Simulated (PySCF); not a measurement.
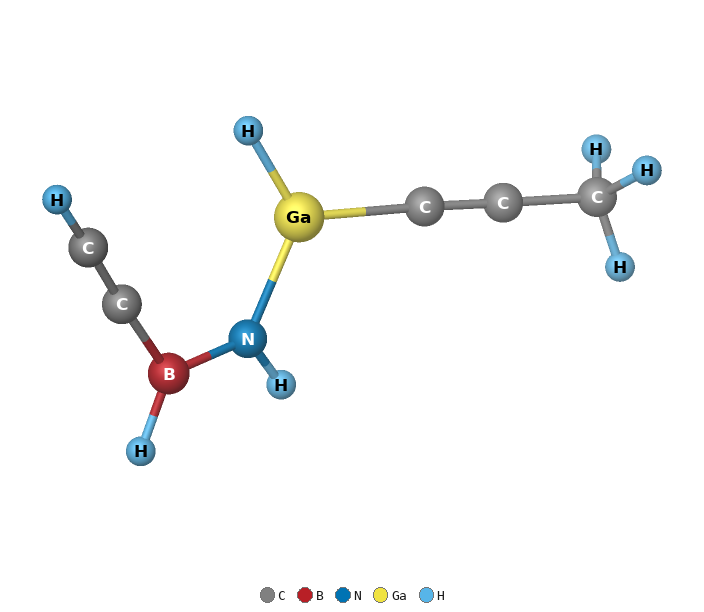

Computed geometry: GFN2-xTB optimisation. No frequency run is at hand to confirm it as a minimum. Level of theory: B3LYP/pcJ-1 (pcSseg-1 on Ga), gas phase (PySCF 2.14.0).

Estimate the HOMO energy (Kohn–Sham orbital).

Answer. −7.30 eV.

Estimate the dipole moment.

Answer. 2.45 D.

What is the HOMO–LUMO gap?

Answer. 5.53 eV.

The geometry is semi-empirical. Around B, Ga such bond lengths and angles can be off by a tenth of an ångström or more and by several degrees, and values that hang on the shape move with them.

Run time: the PySCF run behind this (15 atoms in its input) took 3.2 min of wall time on one thread (processor not recorded).
